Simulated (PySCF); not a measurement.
## Electronic structure of C3H10N2Si (SMILES CN1CCN[SiH2]1) in real space

```xyz
16

C     2.0481   -0.3792   -0.1140
N     0.6657   -0.1283    0.1679
C    -0.2734   -0.8795   -0.6322
C    -1.6661   -0.4979   -0.1382
N    -1.5912    0.9086    0.1958
Si   -0.0111    1.3570    0.7090
H     2.3162   -0.1214   -1.1478
H     2.6608    0.2148    0.5595
H     2.2787   -1.4382    0.0403
H    -0.0920   -1.9542   -0.5143
H    -0.1685   -0.6320   -1.6996
H    -2.4198   -0.6665   -0.9146
H    -1.9305   -1.1096    0.7357
H    -2.4333    1.2784    0.6029
H     0.2851    1.4630    2.1429
H     0.3237    2.5941   -0.0047
```

Geometry: GFN2-xTB.

All numbers below come from PBE0/pcSseg-1, SCF density, gas phase, non-relativistic (PySCF 2.14.0).

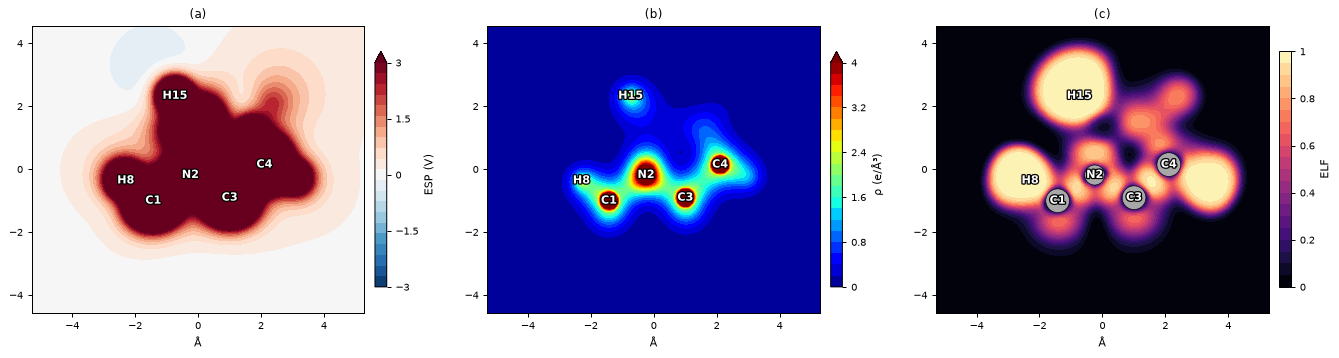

Figure 1. (a) electrostatic potential; (b) electron density; (c) ELF on the plane of atoms N2, C1 and H8. Grey discs cover the atomic cores in the ELF map.

What do the fields say about this system?

- The section cuts through C, N and H sites.
- C–N (1.43 Å): ρ at the midpoint is about 2 e/Å³; the ELF peaks at about 0.90 between the atoms; a shared electron pair.
- C–C (1.53 Å): ρ is about 1.7 e/Å³ halfway; the ELF peaks at about 0.95 between the atoms, as expected for localised, covalent bonding.
- C–H (1.09 Å): ρ at the midpoint is about 2 e/Å³; the ELF climbs to about 1 towards the hydrogen, as it does in any bond to H: an ordinary covalent bond to hydrogen.
- The potential has no marked negative region in this plane.

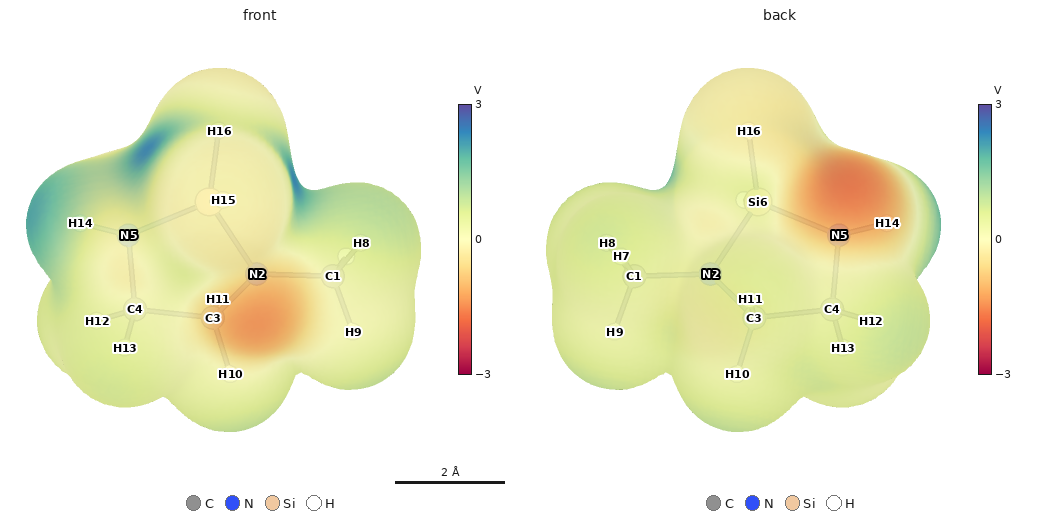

Figure 2. The molecular electrostatic potential painted on the density surface at 0.004 e/bohr³, seen from the front and from behind; the colour scale runs from red (negative) to blue (positive).

Describe the electrostatic potential map.

The most negative region (about −1.7 V) lies over N5, the most positive (about +2.2 V) over Si6. N5 is a likely acceptor of a hydrogen bond.

How polar is the molecule by this calculation?

Its dipole moment is 0.73 D.

Cost: the PBE0/pcSseg-1 NMR shielding run behind this (16 atoms in its input) took 28 s (wall time) on one thread of Arm Neoverse V1, with a peak memory of 0.73 GiB. The host was shared with other jobs, which can slow a run.
